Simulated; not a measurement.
# Infrared and Raman lines of ZrC

ZrC, cubic, space group F4̄3m (No. 216), with a = 5.090 Å. Zone-centre modes computed with PBE by linear response, at the computed lattice constants. Each line is drawn with a width of 10 cm⁻¹, chosen for the plot; the lines are those of transverse modes, and the longitudinal ones of polar modes lie higher.

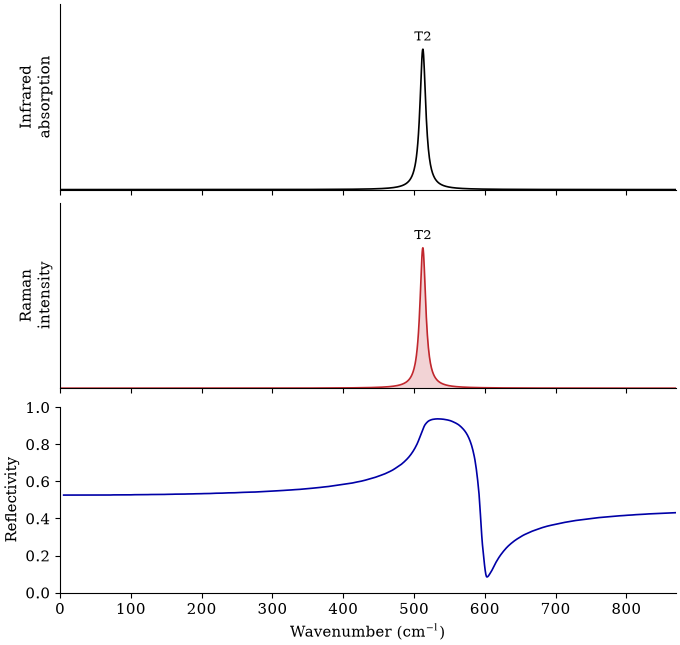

With two atoms in the primitive cell there are 3 optical modes. The two transverse ones lie at 512.4 cm⁻¹; the longitudinal one is lifted by its electric field. The crystal lacks a centre of inversion, which lets a mode appear in both spectra: 512 cm⁻¹. The vibrations raise the dielectric constant from 28.85 (electrons alone) to 39.3. By the Lyddane–Sachs–Teller relation the longitudinal partner of the single infrared mode then lies at 598 cm⁻¹. More than 80 % of the light is reflected from about 505 to 580 cm⁻¹: the reststrahlen band. The reflectivity treats each mode as an oscillator whose damping is assumed to be 2 % of its frequency.

The structure was drawn up for calculations; no measured crystal of this kind stands behind it.

Cost of the run (DFPT phonons and Raman tensors, PBE, ZrC, 2 atoms, k-mesh 12×12×12, cutoff 420 eV): 2.5 min of wall time on 4 threads of Arm Neoverse V1, shared host.
